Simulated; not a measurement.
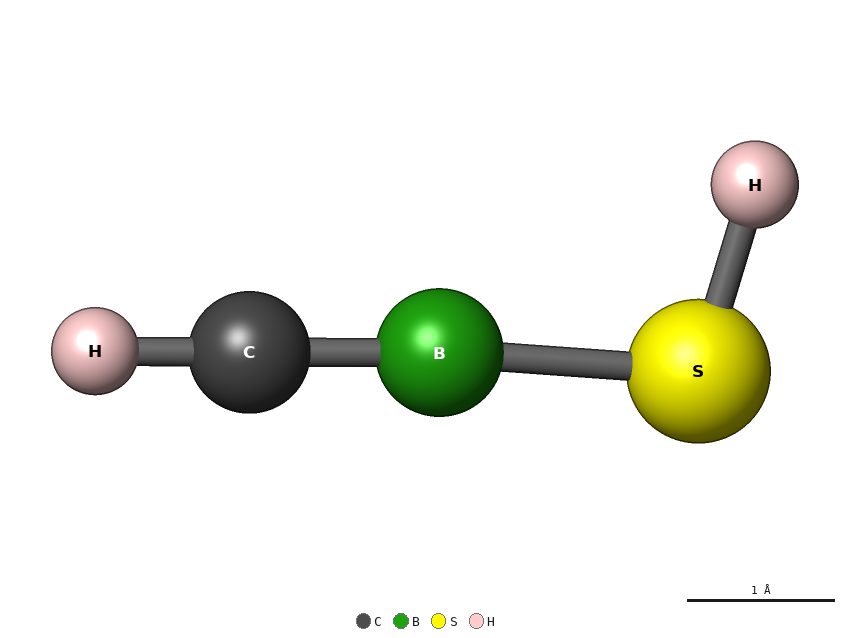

Ball-and-stick drawing of a structure. Every bond is drawn as one stick, whatever its order.

The species has charge −1 and is a spin singlet. Computed geometry: PBE0-D4/def2-TZVPD optimisation. No frequency run is at hand to confirm it as a minimum.

Description:

It has 5 atoms: 1 carbon, 2 hydrogen, 1 boron and 1 sulfur (CH₂BS⁻). All atoms lie on one plane. Coordination: 1 C linear; 1 B linear; 1 S bent.

Timing: the PBE0-D4/def2-TZVPD run behind this (5 atoms in its input) took 11 s on 2 threads of Arm Neoverse V2. The host was shared with other jobs. The program was a development build.
